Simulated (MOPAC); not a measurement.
# VF5 (SMILES [F][V]([F])([F])([F])[F]): PM6-D3

What is the vertical ionisation energy of VF5 at PM6-D3? 

The calculation is run with MOPAC 23.2.5.

2 further runs of the same task are left out: 2 set aside as unsound or not needed.

## 1. The structure to begin with

VF5: 6 atoms, total charge 0, spin state singlet. SMILES: `[F][V]([F])([F])([F])[F]`. Geometry: optimised at PM6-D3.

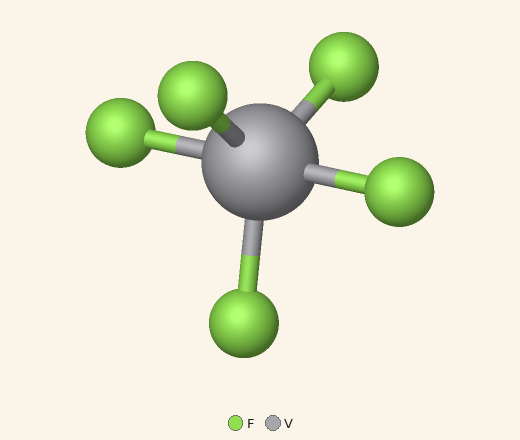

The structure, seen from a chosen angle (fluorine green, vanadium grey).

## 2. The harmonic vibrations at PM6-D3

calc.mop reads:

```
THERMO FORCE PM6-D3 THREADS=1 AUX(PRECISION=6)
PM6-D3 frequencies

F -0.652036 1 -1.255772 1 1.008052 1
V -0.000795 1 0.001695 1 -0.006131 1
F 1.565851 1 -0.733828 1 0.095446 1
F -1.091376 1 -0.452147 1 -1.275196 1
F 0.658910 1 1.257487 1 -1.017049 1
F -0.479878 1 1.191201 1 1.160618 1
```

Launch:

```sh
$ mopac calc.mop
```

calc.out:

```text
MOPAC v23.2.5
PM6-D3 CALCULATION RESULTS
[...]
           Empirical Formula: F5 V  =     6 atoms
      MOLECULAR POINT GROUP   :   D3h
[...]
 DIPOLE           X         Y         Z       TOTAL
 POINT-CHG.     0.001    -0.013     0.005     0.014
 HYBRID         0.000    -0.002     0.001     0.003
 SUM            0.001    -0.016     0.006     0.017
          GRADIENT NORM =   0.04493
[...]
          ZERO POINT ENERGY       5.506 KCAL/MOL
[...]
 FREQUENCY            50.33         F 1 -- V 2         +32.8% (196.5%)      0.0%
[...]
 FREQUENCY           173.49         V 2 -- F 3         +25.2% (118.7%)      0.0%
[...]
 FREQUENCY           455.14         F 1 -- V 2         +33.5% ( 60.3%)    100.0%
[...]
 FREQUENCY           532.73         V 2 -- F 6         +23.6% ( 43.8%)    100.0%
[...]
 FREQUENCY           607.87         V 2 -- F 3         +38.1% ( 80.7%)     95.3%
[...]
 FREQUENCY           612.41         V 2 -- F 5         +32.3% ( 78.6%)    100.0%
[...]
   TEMP. (K)   PARTITION FUNCTION   H.O.F.    ENTHALPY  HEAT CAPACITY ENTROPY
                                   KCAL/MOL   CAL/MOLE    CAL/K/MOL  CAL/K/MOL
 298.00  VIB.     0.4170D+03                  3449.3599    18.8016    23.5641
         ROT.     0.3346D+05                   888.2803     2.9808    23.6837
         INT.     0.1395D+08                  4337.6402    21.7824    47.2478
         TRA.     0.1704D+28                  1480.4672     4.9680    40.8425
         TOT.                     -352.693    5818.1074    26.7504    88.0903
 200.00  VIB.     0.5436D+02                  1752.9623    15.4911    16.7051
         ROT.     0.1840D+05                   596.1613     2.9808    22.4950
[...]
           FORCE CONSTANT IN CARTESIAN COORDINATES (Millidynes/A)
    ATOM   CHEMICAL       X               Y               Z
   NUMBER   SYMBOL  FORCE CONSTANT  FORCE CONSTANT  FORCE CONSTANT
      1       F        2.444109        0.111430        0.111416
      2       V        5.409442        4.751899        4.751895
      3       F        0.215334        2.656179        0.157224
      4       F        0.215326        0.784329        2.029081
      5       F        2.444109        0.111430        0.111416
      6       F        0.215318        0.779597        2.033821
[...]
 * JOB ENDED NORMALLY *
[...]
```

It took 0.1 s on 1 thread of Arm Neoverse N1, shared host.

## 3. The doublet cation: the energy at PM6-D3

calc.mop, as its differences from that of step 2:

```diff
@@ -1,3 +1,3 @@
-THERMO FORCE PM6-D3 THREADS=1 AUX(PRECISION=6)
-PM6-D3 frequencies
+PM6-D3 DISP 1SCF DOUBLET UHF CHARGE=1 AUX(PRECISION=6) T=10M THREADS=1
+F5V
```

Launch:

```sh
$ mopac calc.mop
```

calc.out:

```text
MOPAC v23.2.5
PM6-D3 CALCULATION RESULTS
[...]
           Empirical Formula: F5 V  =     6 atoms
      MOLECULAR POINT GROUP   :   D3h
[...]
     SCF FIELD WAS ACHIEVED
[...]
                              SUM =        -57.73508 KCAL/MOL = FINAL HEAT OF FORMATION
          TOTAL ENERGY            =      -2453.28960 EV
          ELECTRONIC ENERGY       =      -5902.72457 EV
          CORE-CORE REPULSION     =       3449.43496 EV
          COSMO AREA              =        110.46 SQUARE ANGSTROMS
          COSMO VOLUME            =         99.08 CUBIC ANGSTROMS
          IONIZATION POTENTIAL    =         18.484831 EV
          ALPHA SOMO LUMO (EV)    =        -18.485 -6.100
          BETA  SOMO LUMO (EV)    =        -19.378-12.178
          NO. OF ALPHA ELECTRONS  =         20
          NO. OF BETA  ELECTRONS  =         19
          MOLECULAR WEIGHT        =        145.9335         POINT GROUP:  D3h
[...]
                             CARTESIAN COORDINATES
   1    F       -0.652036000    -1.255772000     1.008052000
   2    V       -0.000795000     0.001695000    -0.006131000
   3    F        1.565851000    -0.733828000     0.095446000
   4    F       -1.091376000    -0.452147000    -1.275196000
   5    F        0.658910000     1.257487000    -1.017049000
   6    F       -0.479878000     1.191201000     1.160618000
           Empirical Formula: F5 V  =     6 atoms
      MOLECULAR POINT GROUP   :   D3h
[...]
              NET ATOMIC CHARGES AND DIPOLE CONTRIBUTIONS
  ATOM NO.   TYPE          CHARGE      No. of ELECS.   s-Pop       p-Pop       d-Pop
    1          F           0.018009        6.9820     1.94045     5.04154
    2          V           1.935754        3.0642     0.56731     0.42062     2.07631
    3          F          -0.323955        7.3240     1.91994     5.40401
    4          F          -0.323724        7.3237     1.91994     5.40378
    5          F           0.017722        6.9823     1.94045     5.04183
    6          F          -0.323806        7.3238     1.91994     5.40387
 DIPOLE           X         Y         Z       TOTAL
 POINT-CHG.    -0.000    -0.001     0.001     0.001
 HYBRID        -0.002     0.000    -0.001     0.002
 SUM           -0.002    -0.000    -0.000     0.002
[...]
                    (S**2)  =    0.760365
[...]
 * JOB ENDED NORMALLY *
[...]
```

Wall time 0.04 s (1 thread of Arm Neoverse N1, shared host).

## 4. Results

Level: PM6-D3.

| quantity | value |
| --- | --- |
| run 2, PM6-D3: heat of formation | -352.7 kcal/mol |
| run 2, PM6-D3: lowest harmonic wavenumber | 50 cm⁻¹ |
| run 2, PM6-D3: highest harmonic wavenumber | 612 cm⁻¹ |
| run 2, PM6-D3: zero-point energy | 23.0 kJ/mol |
| doublet cation: total energy | -90.15673 Eh |
| doublet cation: HOMO energy (over α and β) | -18.48 eV |
| doublet cation: dispersion energy | -3.97 kJ/mol |
| doublet cation: heat of formation | -57.7 kcal/mol |
| doublet cation: ⟨S²⟩ | 0.760 |
| vertical ionisation energy (to the doublet cation) | 12.791 eV |

In words: The vertical ionisation energy comes to 12.79 eV (1234 kJ/mol). All 12 modes (run 2, PM6-D3) are real, so the shape is a minimum at this level.
